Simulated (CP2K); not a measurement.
**MNDOD run of C3H5F (SMILES C/C=C/F)**

Aim: the energy change on altering one bond length of C3H5F at MNDOD, from 2 runs. 

Program for the calculation: CP2K 2026.2.

6 further runs of the same task are left out: 1 that didn't finish, 5 set aside as unsound or not needed.

### Step 1. The molecule

C3H5F: 9 atoms, total charge 0, spin state singlet. SMILES: `C/C=C/F`. The coordinates come from a GFN2-xTB relaxation.

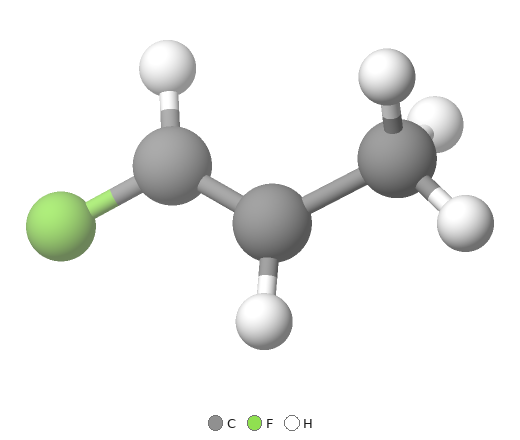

The structure, seen from a chosen angle (carbon grey, fluorine green, hydrogen white).

### Step 2. Energy and forces at MNDOD

molecule.inp

```
&FORCE_EVAL
   METHOD QS
   &DFT
      &QS
         METHOD MNDOD
         EPS_DEFAULT 1.0E-10
         &SE
            &COULOMB
               CUTOFF [angstrom] 50
               RC_RANGE [angstrom] 0
            &END COULOMB
            &EXCHANGE
               CUTOFF [angstrom] 50
               RC_RANGE [angstrom] 0
            &END EXCHANGE
         &END SE
      &END QS
      &POISSON
         PERIODIC NONE
         POISSON_SOLVER ANALYTIC
      &END POISSON
      &SCF
         SCF_GUESS ATOMIC
         EPS_SCF 1.0E-07
         MAX_SCF 100
         ADDED_MOS 2
         &DIAGONALIZATION
            ALGORITHM STANDARD
         &END DIAGONALIZATION
         &MIXING
            METHOD DIRECT_P_MIXING
            ALPHA 0.4
         &END MIXING
      &END SCF
      &PRINT
         &MOMENTS
            PERIODIC F
            REFERENCE COM
            MAX_MOMENT 1
         &END MOMENTS
         &MO ON
            ENERGIES T
            OCCUPATION_NUMBERS T
            NDIGITS 6
            &EACH
               QS_SCF 0
            &END EACH
            ADD_LAST NUMERIC
         &END MO
         &HIRSHFELD OFF
         &END HIRSHFELD
      &END PRINT
   &END DFT
   &SUBSYS
      &CELL
         ABC 15.1 15.1 14.7
         PERIODIC NONE
      &END CELL
      &COORD
         SCALED T
         C    0.44227914   0.54802550   0.46132721
         C    0.49555861   0.46889040   0.48870000
         C    0.55634868   0.47118974   0.55301701
         F    0.60343742   0.39886523   0.57608095
         H    0.39656258   0.53104205   0.40705646
         H    0.40432219   0.57319437   0.51874830
         H    0.48522947   0.60113477   0.43762449
         H    0.48328510   0.40716258   0.45381837
         H    0.57499238   0.52827318   0.59294354
      &END COORD
   &END SUBSYS
   &PRINT
      &FORCES ON
      &END FORCES
   &END PRINT
&END FORCE_EVAL

&GLOBAL
   PROJECT_NAME molecule
   RUN_TYPE ENERGY_FORCE
   PRINT_LEVEL MEDIUM
&END GLOBAL
```

Run with:

```sh
$ OMP_NUM_THREADS=1 cp2k.psmp -i molecule.inp -o molecule.out
```

Output:

```text
CP2K| version string:                                       CP2K version 2026.2
[...]
 GLOBAL| Method name                                                        CP2K
[...]
 GLOBAL| Run type                                                   ENERGY_FORCE
[...]
                             - Atoms:                                          9
[...]
                             - Spherical basis functions:                     21
[...]
 Number of electrons:                                                         24
[...]
     1 P_Mix/Diag. 0.40E+00    0.0     0.73805445       -27.7912265924 -2.78E+01
[...]
    15 DIIS/Diag.  0.20E-07    0.0     0.00000002       -34.3195785547 -9.95E-13
  *** SCF run converged in    15 steps ***
  Core-core repulsion energy [eV]:                           1490.77304567048304
  Core Hamiltonian energy [eV]:                             -1499.13249279429647
  Two-electron integral energy [eV]:                        -1851.04755744422596
  Electronic energy [eV]:                                   -2424.65627151640956
  Total energy [eV]:                                         -933.88322584592640
  Atomic reference energy [eV]:                               932.06438232355833
  Heat of formation [kcal/mol]:                               -41.94353136948673
[...]
 SE_DIPOLE| Moment [Debye]          0.94533639      -1.49501726       0.43650188
 SE_DIPOLE| Derivative [a.u.]       0.00000000       0.00000000       0.00000000
 ENERGY| Total FORCE_EVAL ( QS ) energy [hartree]            -34.319578554654001
 FORCES| Atomic forces [hartree/bohr]
 FORCES|   Atom     x               y               z               |f|
 FORCES|      1  7.75217475E-03 -1.38352524E-02  3.31211712E-03   1.62012513E-02
 FORCES|      2 -2.90209626E-02  5.77087262E-03 -2.75005006E-02   4.03955044E-02
 FORCES|      3  4.99725340E-02 -3.23768385E-02  3.91850132E-02   7.12809868E-02
 FORCES|      4 -1.09972166E-02  1.84632502E-02 -4.54047917E-03   2.19646610E-02
 FORCES|      5 -1.20990681E-02 -3.30012791E-03 -1.35849274E-02   1.84886058E-02
 FORCES|      6 -1.08650952E-02  6.44570919E-03  1.28046130E-02   1.79876506E-02
 FORCES|      7  9.59969085E-03  1.35119017E-02 -7.13810763E-03   1.80465546E-02
 FORCES|      8 -7.18565635E-03 -7.77159821E-03 -1.00474354E-02   1.45939150E-02
 FORCES|      9  2.84359932E-03  1.30920833E-02  7.50970684E-03   1.53585285E-02
 FORCES| Sum    -4.85722573E-16 -1.24900090E-16 -3.33066907E-16
 FORCES| Total atomic force                                       6.02046523E-16
[...]
```

It took 1.6 s on 1 thread of Intel Xeon Platinum 8259CL at 2.50GHz (Skylake/Cascade Lake), shared host; peak memory 0.18 GiB.

### Step 3. The distorted shape at the same level

job.inp

```
&FORCE_EVAL
  METHOD Quickstep
  &DFT
    CHARGE 0
    MULTIPLICITY 1
    &QS
      METHOD MNDOD
      EPS_DEFAULT 1.0E-10
      &SE
        &COULOMB
          CUTOFF [angstrom] 50
          RC_RANGE [angstrom] 0
        &END
        &EXCHANGE
          CUTOFF [angstrom] 50
          RC_RANGE [angstrom] 0
        &END
      &END
    &END
    &POISSON
      PERIODIC NONE
      POISSON_SOLVER ANALYTIC
    &END
    &SCF
      SCF_GUESS ATOMIC
      EPS_SCF 1.0E-07
      MAX_SCF 100
      ADDED_MOS 2
      &DIAGONALIZATION
        ALGORITHM STANDARD
      &END
      &MIXING
        METHOD DIRECT_P_MIXING
        ALPHA 0.4
      &END
    &END
    ! extra output
    &PRINT
      &MOMENTS
        PERIODIC F
        REFERENCE COM
        MAX_MOMENT 1
      &END
      &MO ON
        ENERGIES T
        OCCUPATION_NUMBERS T
        NDIGITS 6
        &EACH
          QS_SCF 0
        &END
        ADD_LAST NUMERIC
      &END
      &HIRSHFELD OFF
      &END
    &END
  &END
  ! structure
  &SUBSYS
    ! box in angstrom
    &CELL
      ABC [angstrom] 15.6 15.1 14.7
      PERIODIC NONE
    &END
    &COORD
      SCALED T
      C    0.45874314   0.54802550   0.46132721
      C    0.51031494   0.46889040   0.48870000
      C    0.56915660   0.47118974   0.55301701
      F    0.61473609   0.39886523   0.57608095
      H    0.41449186   0.53104205   0.40705646
      H    0.38526391   0.59836219   0.57616694
      H    0.50031686   0.60113477   0.43762449
      H    0.49843481   0.40716258   0.45381837
      H    0.58720276   0.52827318   0.59294354
    &END
  &END
  &PRINT
    &FORCES ON
    &END
  &END
&END

&GLOBAL
  PROJECT job
  RUN_TYPE ENERGY_FORCE
  PRINT_LEVEL MEDIUM
&END
```

Run with:

```sh
$ OMP_NUM_THREADS=1 cp2k.psmp job.inp > job.out
```

Output:

```text
CP2K| version string:                                       CP2K version 2026.2
[...]
 GLOBAL| Method name                                                        CP2K
[...]
 GLOBAL| Run type                                                   ENERGY_FORCE
[...]
                             - Atoms:                                          9
[...]
                             - Spherical basis functions:                     21
[...]
 Number of electrons:                                                         24
[...]
     1 P_Mix/Diag. 0.40E+00    0.0     0.69462065       -27.9708912460 -2.80E+01
[...]
    20 DIIS/Diag.  0.25E-07    0.0     0.00000004       -34.1249527896  7.11E-15
  *** SCF run converged in    20 steps ***
  Core-core repulsion energy [eV]:                           1455.19400560865824
  Core Hamiltonian energy [eV]:                             -1490.84336424690309
  Two-electron integral energy [eV]:                        -1785.87566161389236
  Electronic energy [eV]:                                   -2383.78119505384939
  Total energy [eV]:                                         -928.58718944519114
  Atomic reference energy [eV]:                               932.06438232355833
  Heat of formation [kcal/mol]:                                80.18597904544335
[...]
 SE_DIPOLE| Moment [Debye]          0.19855654      -1.02144984       1.02391845
 SE_DIPOLE| Derivative [a.u.]       0.00000000       0.00000000       0.00000000
 ENERGY| Total FORCE_EVAL ( QS ) energy [hartree]            -34.124952789619257
 FORCES| Atomic forces [hartree/bohr]
 FORCES|   Atom     x               y               z               |f|
 FORCES|      1  4.31405103E-03 -1.85819394E-02  2.43602510E-02   3.09406098E-02
 FORCES|      2 -5.24257735E-02  2.94122424E-02 -2.36717223E-02   6.46056667E-02
 FORCES|      3  5.33902850E-02 -3.26850094E-02  4.33666437E-02   7.61544362E-02
 FORCES|      4 -1.16634138E-02  2.00316926E-02 -5.54449440E-03   2.38337020E-02
 FORCES|      5 -2.07496129E-02  5.10931381E-03  7.62357280E-03   2.26885518E-02
 FORCES|      6  3.97976583E-02 -2.66681019E-02 -5.84716836E-02   7.55908662E-02
 FORCES|      7 -5.90524993E-03  1.78259695E-02  1.39770894E-02   2.34093185E-02
 FORCES|      8 -9.16020901E-03 -7.74524802E-03 -9.34800923E-03   1.52080101E-02
 FORCES|      9  2.40226492E-03  1.33010805E-02  7.70835268E-03   1.55598304E-02
 FORCES| Sum    -1.38777878E-17 -4.51028104E-16 -4.71844785E-16
 FORCES| Total atomic force                                       6.52883179E-16
[...]
```

Wall time 1.4 s (1 thread of Intel Xeon Platinum 8259CL at 2.50GHz (Skylake/Cascade Lake), shared host); peak memory 0.19 GiB.

### Step 4. Results

At MNDOD:

| quantity | value |
| --- | --- |
| first shape: total energy | -34.31958 Eh |
| first shape: dipole moment | 1.82 D |
| first shape: HOMO energy | -10.24 eV |
| first shape: LUMO energy | 0.61 eV |
| first shape: HOMO–LUMO gap | 10.84 eV |
| first shape: heat of formation at this unrelaxed shape | -41.9 kcal/mol |
| first shape: largest force on an atom | 3.665 eV/Å |
| distorted shape: total energy | -34.12495 Eh |
| distorted shape: dipole moment | 1.46 D |
| distorted shape: HOMO energy | -8.96 eV |
| distorted shape: LUMO energy | -1.28 eV |
| distorted shape: HOMO–LUMO gap | 7.68 eV |
| distorted shape: heat of formation at this unrelaxed shape | 80.2 kcal/mol |
| distorted shape: largest force on an atom | 3.916 eV/Å |
| energy change with the C1–H6 bond stretched from 1.089 to 2.178 Å | 5.296 eV |

**Reading.** One bond (distorted shape) is far stretched, which a spin-restricted single reference describes badly. With the C1–H6 bond stretched from 1.089 to 2.178 Å the energy rises by 5.30 eV (511 kJ/mol). The first shape isn't relaxed at this level, so the change isn't measured from a minimum. A restricted reference can't describe the breaking bond well at this length. The largest force (first shape) is 3.67 eV/Å: the shape isn't a stationary point for this species at this level.
